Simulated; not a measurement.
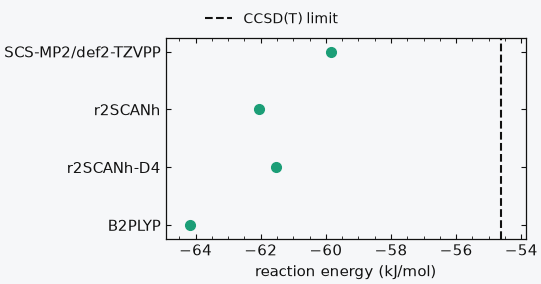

Electronic reaction energy of BSiH₃BrF (FB([SiH3])Br) + H₂O (O) → BSiH₄OF (OB(F)[SiH3]) + HBr (Br) (SMILES in brackets) at several levels (functionals in def2-TZVPP unless a basis is named), isolated molecules at PBE0-D4 triple-zeta geometries, minima by their frequencies, no zero-point or thermal terms. The line is frozen-core CCSD(T) at the basis limit (MP2 extrapolated from triple and quadruple zeta, plus CCSD(T) less MP2 in a smaller set). B2PLYP holds a correlation term that converges slowly with the basis, so part of the distance to the limit is basis error. No dispersion term is added to r2SCANh and B2PLYP. The distance of SCS-MP2/def2-TZVPP to the limit includes basis error. The limit lies 6.4 kJ/mol from CCSD(T)/def2-TZVPP, so the line itself is uncertain by a part of that.

What do zero-point energy and temperature add?

Answer. Zero-point change −2.2 kJ/mol; at 298.15 K and 1 bar the CCSD(T) limit plus thermal terms gives an enthalpy of reaction of −58.9 and a free energy of −54.4 kJ/mol (harmonic PBE0-D4 modes, ideal gas).

Give the values.

Answer.
```csv
level,kJ/mol,less CCSD(T) limit
SCS-MP2/def2-TZVPP,−59.8,−5.2
r2SCANh,−62.1,−7.4
r2SCANh-D4,−61.5,−6.9
B2PLYP,−64.2,−9.5
CCSD(T) limit,−54.6,0.0
```

Note: no scalar relativity up to krypton; outer-core shells are correlated without core-valence functions, which makes the correlated values less sure.
